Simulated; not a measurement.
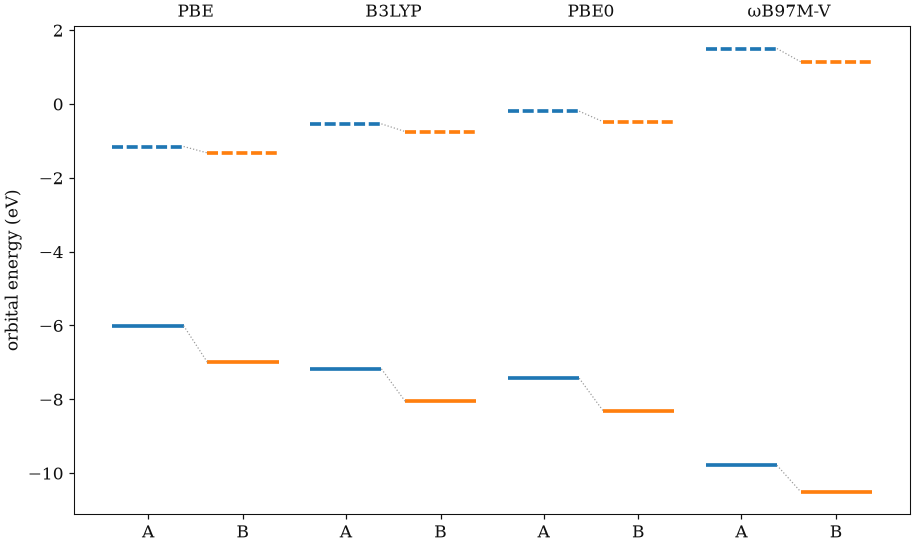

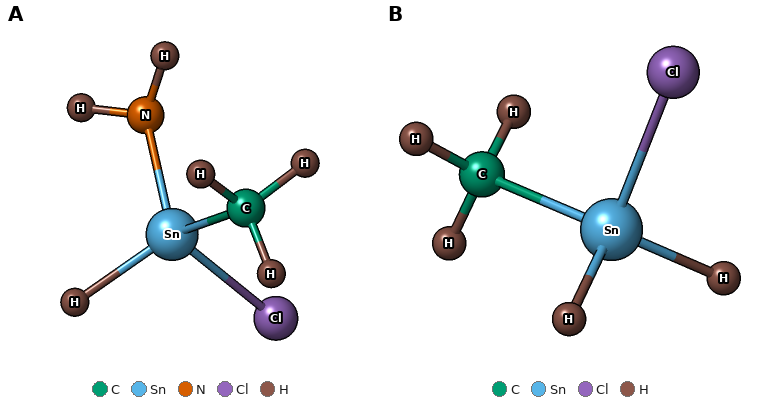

One change: A, CH₆ClNSn (SMILES [CH3][Sn@@H]([NH2])[Cl]), becomes B, CH₅ClSn (SMILES [CH3][SnH2][Cl]). NH₂ on Sn is replaced by H. HOMO (solid) and LUMO (dashed) computed in def2-TZVPP at PBE0-D4/def2-TZVP geometries, both minima by their frequencies, gas phase. Empty levels above zero depend strongly on the basis.

Question: What does the change do to HOMO and LUMO?

Answer: PBE: the HOMO falls by 0.99 eV, the LUMO falls by 0.17 eV, and the separation goes from 4.86 to 5.67 eV. B3LYP: the HOMO falls by 0.88 eV, the LUMO falls by 0.21 eV, and the separation goes from 6.64 to 7.31 eV. PBE0: the HOMO falls by 0.88 eV, the LUMO falls by 0.28 eV, and the separation goes from 7.23 to 7.83 eV. ωB97M-V: the HOMO falls by 0.72 eV, the LUMO falls by 0.36 eV, and the separation goes from 11.29 to 11.65 eV.

Question: Do the functionals agree on the effect?

Answer: They agree on the direction for both levels; the HOMO shift lies between −0.99 and −0.72 eV and the LUMO shift between −0.36 and −0.17 eV, while the separations themselves differ by up to 6.4 eV between functionals.

Note: core potentials past krypton; spin-orbit coupling is left out, and with Sn it can shift these values.
